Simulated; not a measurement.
# The crystal structure of Rb₃Sb

Rb₃Sb (space group Imma, No. 74), a = 10.140 Å, b = 13.240 Å and c = 9.162 Å. Cell and atoms were relaxed with PBEsol.

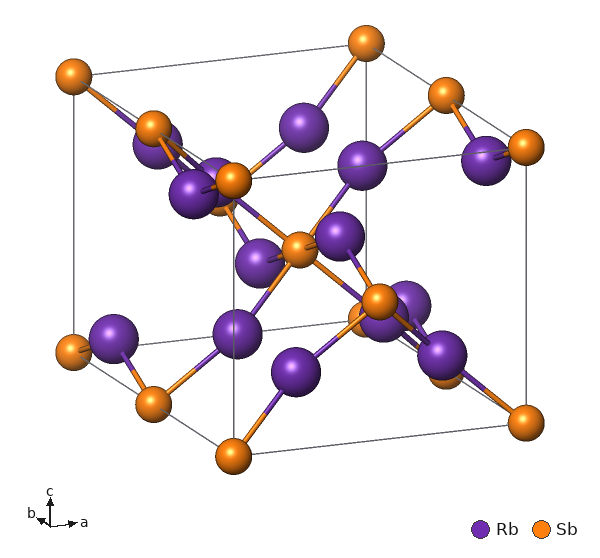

The picture shows more atoms than one cell owns: a corner is shared by eight cells, an edge by four and a face by two. That gives:

| element | place | drawn | share of each | atoms |
| --- | --- | --- | --- | --- |
| Rb | on a face | 4 | 1/2 | 2 |
| Rb | inside | 10 | 1 | 10 |
| Sb | at a corner | 8 | 1/8 | 1 |
| Sb | on an edge | 4 | 1/4 | 1 |
| Sb | on a face | 2 | 1/2 | 1 |
| Sb | inside | 1 | 1 | 1 |

So the cell holds 12 Rb and 4 Sb, which is four formula units of Rb₃Sb.

Its volume is 1229.94 Å³ and the atoms in it weigh 1512.65 u, so the density is 1512.65 × 1.6605 / 1229.94 = 2.04 g/cm³.

The structure was constructed for the calculation and doesn't come from an experiment.

Measured cost: 6.3 min on 4 threads of Arm Neoverse V1, shared host (cell relaxation, PBEsol, Rb3Sb, 8 atoms, k-mesh 6×6×6, cutoff 420 eV).
